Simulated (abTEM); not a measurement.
# Diffracted beams against thickness: Sb along [210]

Sb (space group R3̄m, No. 166); a = 4.388 Å and c = 11.413 Å. A parallel beam of 200 keV electrons enters along [210]; the intensities behind ever thicker crystals come from a multislice simulation (abTEM), averaged over 3 snapshots of vibrating atoms. Each diffracted beam stands for itself alone; its equivalents by symmetry are as strong.

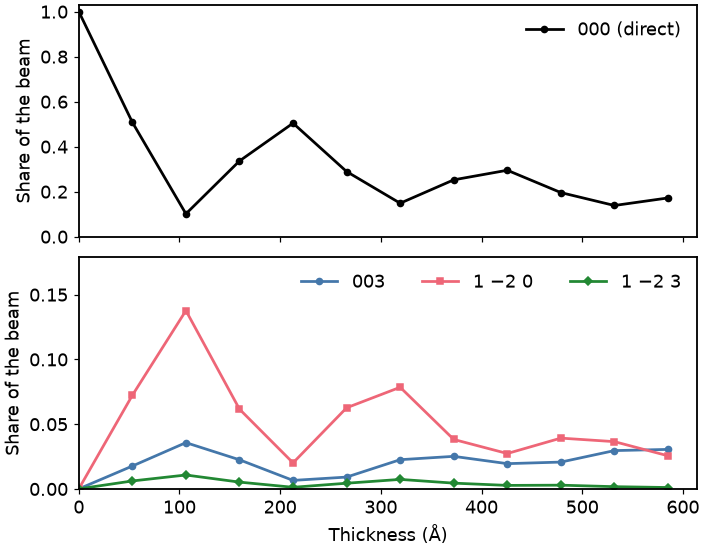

The direct beam falls to 10 % near 106 Å and is back at 50 % near 213 Å. Electrons scatter so strongly that those in the diffracted beams are scattered back again; in thick crystals intensity swings to and fro between the beams. The strongest diffracted beam, 1 −2 0, reaches 13.8 % at 106 Å. The potential includes the change by bonding. With free atoms instead, the largest difference among the thicknesses shown is on 000 at 479 Å: 20.0 instead of 19.6 %. The points lie 53 Å apart, so quicker swings would not show.

Measured cost: 79 s on 1 thread of Arm Neoverse V2, shared host (abTEM, diffraction pattern, Sb).
